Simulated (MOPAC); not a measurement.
# C7H6O (SMILES O=Cc1ccccc1): AM1

Aim: the vertical ionisation energy of C7H6O at AM1, from 2 runs. 

The calculation is run with MOPAC 23.2.5.

5 further runs of the same task are left out: 1 that didn't finish, 4 set aside as unsound or not needed.

### 1 The system as given

C7H6O: 14 atoms, total charge 0, spin state singlet. As SMILES, `O=Cc1ccccc1`. Geometry: optimised at AM1. This is one conformer, not always the lowest.

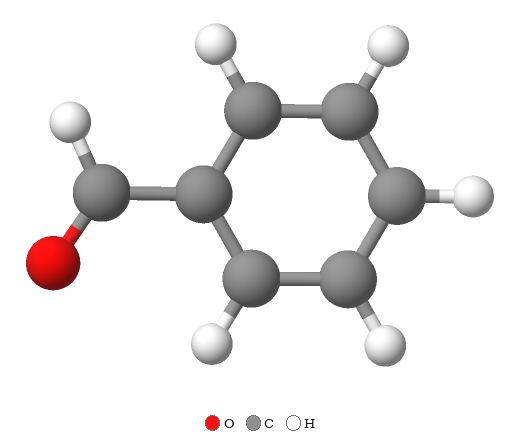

The structure, seen from a chosen angle (oxygen red, carbon grey, hydrogen white).

### 2 The harmonic vibrations at AM1

Contents of c7h6o.mop:

```
AM1 FORCE THERMO THREADS=1 AUX(PRECISION=6)
C7H6O

O 1.374728 1 -1.738050 1 2.315918 1
C 1.261700 1 -0.585496 1 1.892376 1
C 0.471325 1 -0.224810 1 0.704800 1
C 0.401852 1 1.113286 1 0.295888 1
C -0.344647 1 1.461643 1 -0.827563 1
C -1.024688 1 0.477961 1 -1.547735 1
C -0.958446 1 -0.855714 1 -1.144329 1
C -0.212594 1 -1.208309 1 -0.020768 1
H 1.766153 1 0.268522 1 2.400486 1
H 0.937688 1 1.889979 1 0.862854 1
H -0.398019 1 2.512776 1 -1.147115 1
H -1.613569 1 0.755843 1 -2.434773 1
H -1.494452 1 -1.630599 1 -1.712067 1
H -0.151670 1 -2.258272 1 0.309102 1
```

On the command line:

```sh
$ mopac c7h6o.mop
```

c7h6o.out:

```text
MOPAC v23.2.5
AM1 CALCULATION RESULTS
[...]
           Empirical Formula: C7 H6 O  =    14 atoms
      MOLECULAR POINT GROUP   :   Cs
[...]
 DIPOLE           X         Y         Z       TOTAL
 POINT-CHG.     2.408     0.838     0.000     2.549
 HYBRID         0.380     0.066    -0.000     0.386
 SUM            2.788     0.904     0.000     2.931
          GRADIENT NORM =   0.02072
[...]
          ZERO POINT ENERGY      70.803 KCAL/MOL
[...]
 FREQUENCY            85.36         O  1 -- C  2         +34.9% (402.7%)      0.0%
[...]
 FREQUENCY           200.21         C  2 -- C  3         +24.8% (185.9%)      0.0%
[...]
 FREQUENCY          3179.14         C  4 -- H 10         +69.3% ( 84.3%)    100.0%
[...]
 FREQUENCY          3182.52         C  6 -- H 12         +64.8% ( 81.5%)    100.0%
[...]
 FREQUENCY          3189.73         C  7 -- H 13         +49.8% ( 71.4%)    100.0%
[...]
 FREQUENCY          3197.99         C  5 -- H 11         +35.2% ( 60.0%)    100.0%
[...]
   TEMP. (K)   PARTITION FUNCTION   H.O.F.    ENTHALPY  HEAT CAPACITY ENTROPY
                                   KCAL/MOL   CAL/MOLE    CAL/K/MOL  CAL/K/MOL
 298.00  VIB.     0.1338D+02                  2217.5735    17.4350    12.5963
         ROT.     0.2769D+06                   888.2803     2.9808    27.8834
         INT.     0.3706D+07                  3105.8538    20.4158    40.4796
         TRA.     0.1057D+28                  1480.4672     4.9680    39.8929
         TOT.                       -9.014    4586.3210    25.3838    80.3726
 200.00  VIB.     0.4211D+01                   872.4228    10.1678     7.2189
         ROT.     0.1523D+06                   596.1613     2.9808    26.6947
[...]
           FORCE CONSTANT IN CARTESIAN COORDINATES (Millidynes/A)
    ATOM   CHEMICAL       X               Y               Z
   NUMBER   SYMBOL  FORCE CONSTANT  FORCE CONSTANT  FORCE CONSTANT
      1       O       17.560743        1.188477        0.319706
      2       C       19.314062        9.174568        2.750352
      3       C       13.013735       12.807392        2.386495
      4       C       12.251012       12.332511        2.390915
      5       C       12.212239       12.143224        2.341883
      6       C       12.203042       12.163165        2.391215
      7       C       12.145642       12.195005        2.345583
      8       C       12.140946       12.367929        2.405197
      9       H        2.266715        4.066191        0.323099
     10       H        1.797463        4.700558        0.376213
[...]
 * JOB ENDED NORMALLY *
[...]
```

Wall time 0.5 s (1 thread of Arm Neoverse N1, shared host).

### 3 The doublet cation: the energy at AM1

Contents of job.mop:

```
AM1 DISP UHF CHARGE=1 1SCF THREADS=1 AUX(PRECISION=6)
C7H6O, AM1

O      1.374728 1    -1.738050 1     2.315918 1
C      1.261700 1    -0.585496 1     1.892376 1
C      0.471325 1    -0.224810 1     0.704800 1
C      0.401852 1     1.113286 1     0.295888 1
C     -0.344647 1     1.461643 1    -0.827563 1
C     -1.024688 1     0.477961 1    -1.547735 1
C     -0.958446 1    -0.855714 1    -1.144329 1
C     -0.212594 1    -1.208309 1    -0.020768 1
H      1.766153 1     0.268522 1     2.400486 1
H      0.937688 1     1.889979 1     0.862854 1
H     -0.398019 1     2.512776 1    -1.147115 1
H     -1.613569 1     0.755843 1    -2.434773 1
H     -1.494452 1    -1.630599 1    -1.712067 1
H     -0.151670 1    -2.258272 1     0.309102 1
```

On the command line:

```sh
$ mopac job.mop
```

job.out, shortened:

```text
MOPAC v23.2.5
AM1 CALCULATION RESULTS
[...]
           Empirical Formula: C7 H6 O  =    14 atoms
      MOLECULAR POINT GROUP   :   Cs
[...]
     SCF FIELD WAS ACHIEVED
[...]
                              SUM =        210.56357 KCAL/MOL = FINAL HEAT OF FORMATION
          TOTAL ENERGY            =      -1289.07004 EV
          ELECTRONIC ENERGY       =      -5143.27903 EV
          CORE-CORE REPULSION     =       3854.20898 EV
          COSMO AREA              =        142.09 SQUARE ANGSTROMS
          COSMO VOLUME            =        134.40 CUBIC ANGSTROMS
          IONIZATION POTENTIAL    =         15.110435 EV
          ALPHA SOMO LUMO (EV)    =        -15.110 -6.491
          BETA  SOMO LUMO (EV)    =        -15.145 -9.027
          NO. OF ALPHA ELECTRONS  =         20
          NO. OF BETA  ELECTRONS  =         19
          MOLECULAR WEIGHT        =        106.1238         POINT GROUP:  Cs
[...]
                             CARTESIAN COORDINATES
   1    O        1.374728000    -1.738050000     2.315918000
[...]
              NET ATOMIC CHARGES AND DIPOLE CONTRIBUTIONS
  ATOM NO.   TYPE          CHARGE      No. of ELECS.   s-Pop       p-Pop
    1          O          -0.204272        6.2043     1.91328     4.29099
    2          C           0.204413        3.7956     1.24920     2.54639
    3          C          -0.211973        4.2120     1.22450     2.98747
    4          C           0.058323        3.9417     1.24296     2.69872
    5          C           0.036380        3.9636     1.24339     2.72023
    6          C          -0.162020        4.1620     1.23242     2.92960
    7          C           0.027524        3.9725     1.24373     2.72875
    8          C           0.085296        3.9147     1.24678     2.66793
    9          H           0.137999        0.8620     0.86200
   10          H           0.199339        0.8007     0.80066
   11          H           0.202792        0.7972     0.79721
   12          H           0.204565        0.7954     0.79543
[...]
 DIPOLE           X         Y         Z       TOTAL
 POINT-CHG.    -2.216     3.259    -3.847     5.508
 HYBRID        -0.158     0.311    -0.293     0.455
 SUM           -2.375     3.569    -4.140     5.960
[...]
                    (S**2)  =    0.826895
[...]
 * JOB ENDED NORMALLY *
[...]
```

It took 0.06 s on 1 thread of Arm Neoverse N1, shared host.

### 4 Results

Level: AM1.

| quantity | value |
| --- | --- |
| run 2, AM1: heat of formation | -9.0 kcal/mol |
| run 2, AM1: lowest harmonic wavenumber | 85 cm⁻¹ |
| run 2, AM1: highest harmonic wavenumber | 3198 cm⁻¹ |
| run 2, AM1: zero-point energy | 296.2 kJ/mol |
| doublet cation: total energy | -47.37245 Eh |
| doublet cation: HOMO energy (over α and β) | -15.11 eV |
| doublet cation: LUMO energy (over α and β) | -9.03 eV |
| doublet cation: heat of formation | 210.6 kcal/mol |
| doublet cation: ⟨S²⟩ | 0.827 |
| vertical ionisation energy (to the doublet cation) | 9.522 eV |

The vertical ionisation energy comes to 9.52 eV (220 kcal/mol). All 36 modes (run 2, AM1) are real, so the shape is a minimum at this level.
